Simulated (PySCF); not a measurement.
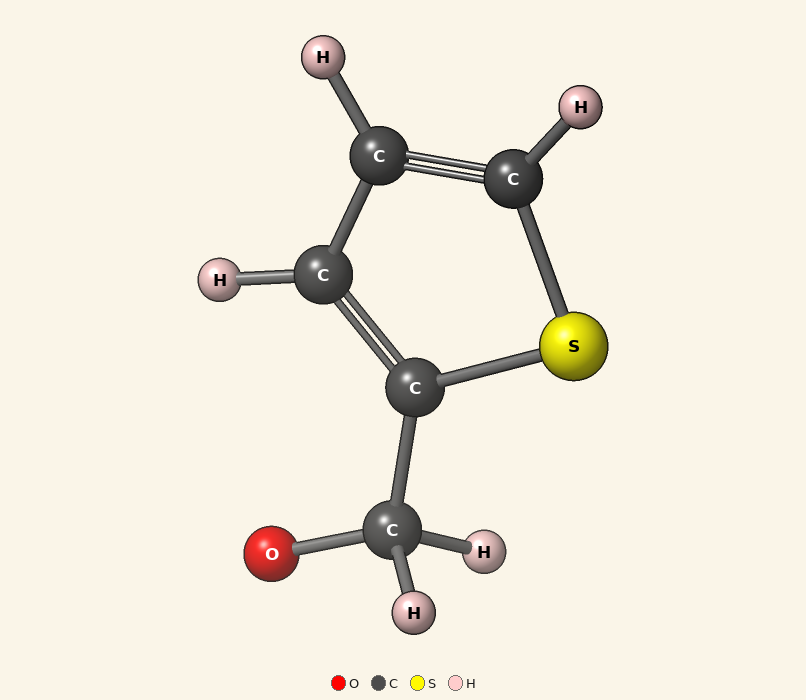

Charge 0, doublet. Computed geometry: GFN2-xTB optimisation. No frequency run is at hand to confirm it as a minimum. Level of theory: UKS B3LYP, pcH-1 on C H O S, non-relativistic (PySCF 2.14.0).

Computed properties:

The species is C5H5OS (`[O]Cc1cccs1`).
- ⟨S²⟩ of the determinant: 0.755
- isotropic g value: 2.01560

The run warned: orbitally degenerate or nearly so: second-order g, spin-orbit hyperfine and D do not apply.

The PySCF run behind this (12 atoms in its input) took 47 s (wall time) on one thread of Arm Neoverse V1, with a peak memory of 0.91 GiB. The host was shared, so the time is rough.
